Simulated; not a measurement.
**What a change does: single-point calculation on InSe**

System: InSe (slab, 8 atoms in the cell).
Method of the first run: DFT PBE+D3(BJ), scalar-relativistic, plane waves, PAW, PAW set soft_1, no spin polarisation.

Text and figures count atoms from 1; the logs count them from 0 in places.

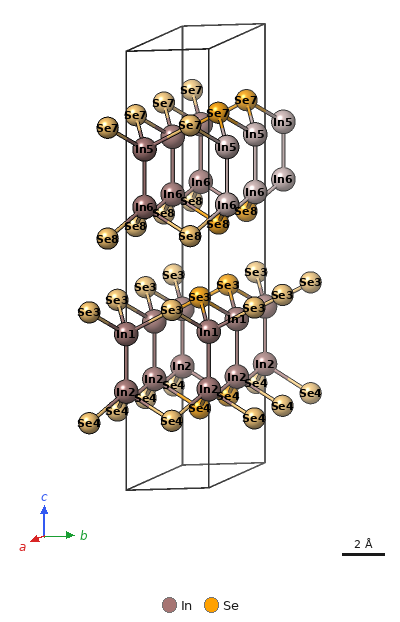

Figure 1. The input geometry (ball-and-stick view of the 2 × 1 repeat of the cell, with the vacuum cut short, seen slightly off an axis; neighbours outside the cell are drawn fainter; atoms are numbered from 1 in the order of the input). An atom can appear more than once, as a periodic image. Near neighbours in the periodic cell (some may lie outside the picture): In has 1 In at 2.80 Å and 3 Se at 2.66 Å; Se has 3 In at 2.66 Å.

## The input, the first run
```yaml
crystal:
  lattice:
    - [4.0270577508, 0.0, 0.0]
    - [-2.0135288754, 3.4875343147, 0.0]
    - [0.0, 0.0, 28.2720995818]
  atoms:
    - { symbol: In, position: [0.0, 0.0, 0.3038549455] }
    - { symbol: In, position: [0.0, 0.0, 0.2049876945] }
    - { symbol: Se, position: [0.3333333333, 0.6666666667, 0.3496751192] }
    - { symbol: Se, position: [0.3333333333, 0.6666666667, 0.1591675209] }
    - { symbol: In, position: [0.0, 0.2222222222, 0.6202817381] }
    - { symbol: In, position: [0.0, 0.2222222222, 0.5214144871] }
    - { symbol: Se, position: [0.3333333333, 0.8888888889, 0.6661019118] }
    - { symbol: Se, position: [0.3333333333, 0.8888888889, 0.4755943135] }
basis:
  ecutwfc: 420
kpoints:
  mp_grid: { grid: [9, 9, 1] }
hamiltonian:
  xc: pbe
  pseudopotentials: { kind: paw, paw: { folder: soft_1 } }
  dispersion: d3bj
scf:
  occupations: { method: gaussian, width: 0.05 }
output:
  forces: true
  eigenvalues: true
efield:
  axis: 3
  dipole_correction: true
  ramp_width: 0.04
```

Command:
```bash
dft run input.yaml --threads 1 --pin off --max-ram 3072MiB --backend cpu --events-out ev --progress --plain --runs-dir out
```

Hardware: 1 thread of AMD EPYC (Zen 5), 32 GiB of memory available, shared host.

## Output, shortened to warnings, some set-up lines, iterations and results (the first run)
```
Basis set: ecut = 420 eV, 7811 PW (Γ), exchange–correlation on 54×54×384 points (8 copies of the dense FFT grid, shifted against one another)
Symmetry: 1 space group operations
k-points: 41 of 81 (time reversal used)
Initial density: superposition of atomic densities (neutral atoms: chi_scale 0, normalization atom)
[...]
SCF iter   1: F=—  HF=-44275.042398 eV  |F-HF|=—  |Δ(HF+E_count)|=         —  Δρ=2.26e-2  dr2=3.96e0  ethr=3.10e-3  p=0.000 e·Å  D=5.64e-6 V/Å  ΔV_dip=-0.00 eV  …
SCF iter   2: F=—  HF=-44274.183581 eV  |F-HF|=—  |Δ(HF+E_count)|=   8.59e-1  Δρ=1.11e-2  dr2=6.37e-1  ethr=3.10e-3  p=-0.000 e·Å  D=-2.24e-6 V/Å  ΔV_dip=0.00 eV  …
SCF iter   3: F=—  HF=-44274.123869 eV  |F-HF|=—  |Δ(HF+E_count)|=   5.97e-2  Δρ=5.92e-3  dr2=1.40e-1  ethr=5.49e-4  p=0.000 e·Å  D=4.23e-5 V/Å  ΔV_dip=-0.00 eV  …
SCF iter   4: F=—  HF=-44274.123795 eV  |F-HF|=—  |Δ(HF+E_count)|=   7.40e-5  Δρ=1.25e-3  dr2=1.35e-2  ethr=1.20e-4  p=-0.000 e·Å  D=-9.72e-5 V/Å  ΔV_dip=0.00 eV  …
SCF iter   5: F=—  HF=-44274.128595 eV  |F-HF|=—  |Δ(HF+E_count)|=   4.80e-3  Δρ=8.34e-4  dr2=3.75e-2  ethr=1.17e-5  p=0.001 e·Å  D=2.47e-4 V/Å  ΔV_dip=-0.01 eV  …
SCF iter   6: F=—  HF=-44274.125282 eV  |F-HF|=—  |Δ(HF+E_count)|=   3.31e-3  Δρ=2.34e-4  dr2=6.28e-4  ethr=1.17e-5  p=-0.000 e·Å  D=-5.03e-5 V/Å  ΔV_dip=0.00 eV  …
SCF iter   7: F=—  HF=-44274.125442 eV  |F-HF|=—  |Δ(HF+E_count)|=   1.60e-4  Δρ=8.21e-5  dr2=3.13e-5  ethr=5.41e-7  p=0.000 e·Å  D=7.25e-5 V/Å  ΔV_dip=-0.00 eV  …
SCF iter   8: F=—  HF=-44274.125554 eV  |F-HF|=—  |Δ(HF+E_count)|=   1.12e-4  Δρ=2.75e-5  dr2=1.41e-5  ethr=2.70e-8  p=-0.001 e·Å  D=-2.98e-4 V/Å  ΔV_dip=0.01 eV  …
SCF iter   9: F=—  HF=-44274.125553 eV  |F-HF|=—  |Δ(HF+E_count)|=   5.88e-7  Δρ=1.86e-5  dr2=9.54e-6  ethr=1.21e-8  p=0.001 e·Å  D=2.61e-4 V/Å  ΔV_dip=-0.01 eV  …
SCF iter  10: F=—  HF=-44274.125552 eV  |F-HF|=—  |Δ(HF+E_count)|=   1.13e-6  Δρ=8.13e-6  dr2=1.13e-6  ethr=8.22e-9  p=0.000 e·Å  D=8.64e-5 V/Å  ΔV_dip=-0.00 eV  …
SCF iter  11: F=—  HF=-44274.125552 eV  |F-HF|=—  |Δ(HF+E_count)|=   1.48e-8  Δρ=3.14e-6  dr2=1.04e-7  ethr=9.71e-10  p=0.000 e·Å  D=2.63e-5 V/Å  ΔV_dip=-0.00 eV  …
SCF iter  12: F=-44274.125552 eV  HF=-44274.125552 eV  |F-HF|=7.73e-9  |Δ(HF+E_count)|=   2.70e-8  Δρ=7.76e-7  dr2=1.01e-8  ethr=8.62e-11  p=0.000 e·Å  D=5.88e-6 V/Å  …
SCF 1 converged in 12 iterations: F = -44274.125552 eV  dr2 = 1.01e-8
SCF converged after 12 iterations
Free energy (F): -44274.125552 eV
Harris-Foulkes:  -44274.125552 eV  (|F-HF|=7.73e-9)
Internal energy: -44274.125552 eV  (E = F + TS)
E sigma→0 (E₀):  -44274.125552 eV
Fermi energy:    2.162205 eV
Dipole field:    D = -0.000026 V/Å  (p = -0.000057 e·Å, saw-weighted, corrected)
Work function:   Φ+ = 5.1250 eV   Φ− = 5.1242 eV
Levels:          The Fermi level and band energies are counted from a zero that moves with the ramp; work functions are not
--- Per-component energies (eV) ---
  E_band       = -2425.791185
  E_kinetic    = 1314.540334
  E_local      = -78254.323692  (includes V_loc(G=0)·N_el)
  E_nonlocal   = -108.722897
  E_hartree    = 38601.236901
  E_xc         = -910.479637
  E_vxc        = -716.621453  (∫ρ·V_xc dr)
  E_paw        = -25358.650809  (= ΣΔE_a)
  E_vpaw       = -1863.130171  (= ΣTr[D̂ρ^β])
  E_aug_tail   = -0.000886  (compensation charges beyond the density's cutoff)
  E_efield     = 0.000000  (sawtooth field / dipole correction)
  E_vefield    = 0.000000  (∫n·V_field dr)
  E_ewald      = 20444.260983
  E_disp       = -1.985849  (pairwise vdW)
  E_smearing   = -0.000000  (= −TS)
  E_closure    = -0.000000  (closes the sum)
  Σ components = -44274.125552   (vs F -44274.125552, Δ=0.00e0)
--- Forces (eV/Å), atoms counted from 1 ---
  atom   1  In     0.00067576     0.00442035     0.00720584
  atom   2  In     0.00102663    -0.00285151    -0.00098663
  atom   3  Se     0.01860274    -0.03623817    -0.00452661
  atom   4  Se     0.00024347    -0.00092193     0.00525345
  atom   5  In    -0.00195622     0.00231489     0.00096776
  atom   6  In     0.00416617    -0.00162503    -0.00721624
  atom   7  Se    -0.00067670     0.00067183    -0.00522242
  atom   8  Se    -0.02208184     0.03422951     0.00454393
  max |Σ_I F_I| component: 1.91e-5 eV/Å
```

For the second run the input was changed thus:
```diff
-    - { symbol: In, position: [0.0, 0.2222222222, 0.6202817381] }
-    - { symbol: In, position: [0.0, 0.2222222222, 0.5214144871] }
-    - { symbol: Se, position: [0.3333333333, 0.8888888889, 0.6661019118] }
-    - { symbol: Se, position: [0.3333333333, 0.8888888889, 0.4755943135] }
+    - { symbol: In, position: [0.0, 0.0, 0.6202817381] }
+    - { symbol: In, position: [0.0, 0.0, 0.5214144871] }
+    - { symbol: Se, position: [0.3333333333, 0.6666666667, 0.6661019118] }
+    - { symbol: Se, position: [0.3333333333, 0.6666666667, 0.4755943135] }
```

Predict how the results change.

With the same functional and potentials, the second run lies 2.9 meV per atom higher. The gap on the mesh goes from 1.17 to 1.14 eV. The SCF takes 11 iterations against 12. The irreducible k-points go from 41 to 12. On the same kind of shared host the second run took about 0.27 times as long.

## Output, shortened to warnings, some set-up lines, iterations and results (the second run)
```
Basis set: ecut = 420 eV, 7811 PW (Γ), exchange–correlation on 54×54×384 points (8 copies of the dense FFT grid, shifted against one another)
Symmetry: 6 space group operations
k-points: 12 of 81 (time reversal used)
Initial density: superposition of atomic densities (neutral atoms: chi_scale 0, normalization atom)
[...]
SCF iter   1: F=—  HF=-44275.018561 eV  |F-HF|=—  |Δ(HF+E_count)|=         —  Δρ=2.25e-2  dr2=3.95e0  ethr=3.10e-3  p=0.000 e·Å  D=5.64e-6 V/Å  ΔV_dip=-0.00 eV  …
SCF iter   2: F=—  HF=-44274.162767 eV  |F-HF|=—  |Δ(HF+E_count)|=   8.56e-1  Δρ=1.11e-2  dr2=6.41e-1  ethr=3.10e-3  p=-0.000 e·Å  D=-4.49e-5 V/Å  ΔV_dip=0.00 eV  …
SCF iter   3: F=—  HF=-44274.102033 eV  |F-HF|=—  |Δ(HF+E_count)|=   6.07e-2  Δρ=5.92e-3  dr2=1.43e-1  ethr=5.53e-4  p=0.000 e·Å  D=7.55e-5 V/Å  ΔV_dip=-0.00 eV  …
SCF iter   4: F=—  HF=-44274.101807 eV  |F-HF|=—  |Δ(HF+E_count)|=   2.26e-4  Δρ=1.33e-3  dr2=2.57e-2  ethr=1.23e-4  p=-0.000 e·Å  D=-2.11e-4 V/Å  ΔV_dip=0.01 eV  …
SCF iter   5: F=—  HF=-44274.106436 eV  |F-HF|=—  |Δ(HF+E_count)|=   4.63e-3  Δρ=9.85e-4  dr2=5.02e-2  ethr=2.21e-5  p=0.001 e·Å  D=3.98e-4 V/Å  ΔV_dip=-0.01 eV  …
SCF iter   6: F=—  HF=-44274.102676 eV  |F-HF|=—  |Δ(HF+E_count)|=   3.76e-3  Δρ=4.35e-4  dr2=7.51e-3  ethr=2.21e-5  p=0.000 e·Å  D=1.00e-4 V/Å  ΔV_dip=-0.00 eV  …
SCF iter   7: F=—  HF=-44274.102272 eV  |F-HF|=—  |Δ(HF+E_count)|=   4.04e-4  Δρ=1.29e-4  dr2=4.64e-4  ethr=6.47e-6  p=0.000 e·Å  D=2.25e-4 V/Å  ΔV_dip=-0.01 eV  …
SCF iter   8: F=—  HF=-44274.102311 eV  |F-HF|=—  |Δ(HF+E_count)|=   3.90e-5  Δρ=5.14e-5  dr2=9.02e-5  ethr=4.00e-7  p=-0.002 e·Å  D=-7.66e-4 V/Å  ΔV_dip=0.02 eV  …
SCF iter   9: F=—  HF=-44274.102369 eV  |F-HF|=—  |Δ(HF+E_count)|=   5.76e-5  Δρ=1.77e-5  dr2=1.67e-6  ethr=7.78e-8  p=0.000 e·Å  D=6.42e-5 V/Å  ΔV_dip=-0.00 eV  …
SCF iter  10: F=—  HF=-44274.102369 eV  |F-HF|=—  |Δ(HF+E_count)|=   6.76e-7  Δρ=7.31e-6  dr2=1.59e-7  ethr=1.44e-9  p=0.000 e·Å  D=6.58e-6 V/Å  ΔV_dip=-0.00 eV  …
SCF iter  11: F=-44274.102370 eV  HF=-44274.102370 eV  |F-HF|=7.87e-9  |Δ(HF+E_count)|=   2.34e-7  Δρ=2.12e-6  dr2=1.76e-8  ethr=8.62e-11  p=0.000 e·Å  D=6.66e-6 V/Å  …
SCF 1 converged in 11 iterations: F = -44274.102370 eV  dr2 = 1.76e-8
SCF converged after 11 iterations
Free energy (F): -44274.102370 eV
Harris-Foulkes:  -44274.102370 eV  (|F-HF|=7.87e-9)
Internal energy: -44274.102370 eV  (E = F + TS)
E sigma→0 (E₀):  -44274.102370 eV
Fermi energy:    2.182529 eV
Dipole field:    D = -0.000035 V/Å  (p = -0.000078 e·Å, saw-weighted, corrected)
Work function:   Φ+ = 5.1106 eV   Φ− = 5.1096 eV
Levels:          The Fermi level and band energies are counted from a zero that moves with the ramp; work functions are not
--- Per-component energies (eV) ---
  E_band       = -2425.730889
  E_kinetic    = 1314.657489
  E_local      = -78263.735698  (includes V_loc(G=0)·N_el)
  E_nonlocal   = -108.728920
  E_hartree    = 38605.926954
  E_xc         = -910.551573
  E_vxc        = -716.714554  (∫ρ·V_xc dr)
  E_paw        = -25358.612072  (= ΣΔE_a)
  E_vpaw       = -1863.066620  (= ΣTr[D̂ρ^β])
  E_aug_tail   = -0.000905  (compensation charges beyond the density's cutoff)
  E_efield     = 0.000000  (sawtooth field / dipole correction)
  E_vefield    = 0.000000  (∫n·V_field dr)
  E_ewald      = 20448.926721
  E_disp       = -1.984366  (pairwise vdW)
  E_smearing   = -0.000000  (= −TS)
  E_closure    = -0.000000  (closes the sum)
  Σ components = -44274.102370   (vs F -44274.102370, Δ=0.00e0)
--- Forces (eV/Å), atoms counted from 1 ---
  atom   1  In     0.00000000    -0.00000000    -0.01408139
  atom   2  In     0.00000000    -0.00000000    -0.00345835
  atom   3  Se    -0.00000000     0.00000000    -0.05599852
  atom   4  Se     0.00000000     0.00000000     0.00543315
  atom   5  In     0.00000000    -0.00000000     0.00342268
  atom   6  In     0.00000000    -0.00000000     0.01406217
  atom   7  Se    -0.00000000     0.00000000    -0.00538855
  atom   8  Se     0.00000000     0.00000000     0.05601686
  max |Σ_I F_I| component: 8.05e-6 eV/Å
```

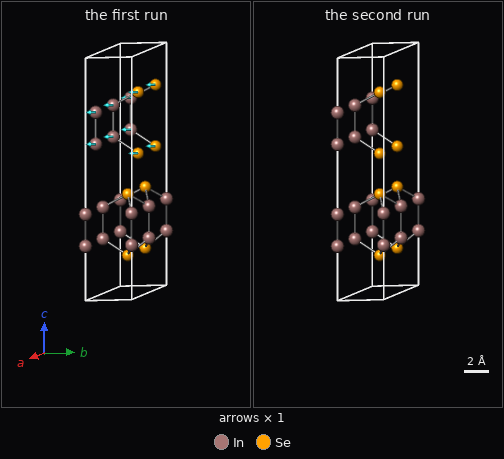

Figure 2. The two input geometries at one scale (ball-and-stick view of the 2 × 1 repeat of the cell, with the vacuum cut short, seen slightly off an axis). The teal arrows on the first give the shifts of the atoms relative to the cell, at true length. The largest moves, 0.89 Å, are those of In and Se atoms. By element the largest moves are In 0.89 Å, Se 0.89 Å. The lattice vectors keep their values.

## The two runs side by side

| quantity | the first run | the second run |
| --- | --- | --- |
| outcome | converged | converged |
| free energy per atom (eV) | −5534.2657 | −5534.2628 |
| gap on the mesh (eV) | 1.17 | 1.14 |
| work function (eV) | 5.12 | 5.11 |
| largest force (eV/Å) | 0.041 | 0.056 |
| SCF iterations | 12 | 11 |
| irreducible k-points | 41 | 12 |
| plane waves at Γ | 7811 | 7811 |
| wall time (shared host) | 54 s | 15 s |
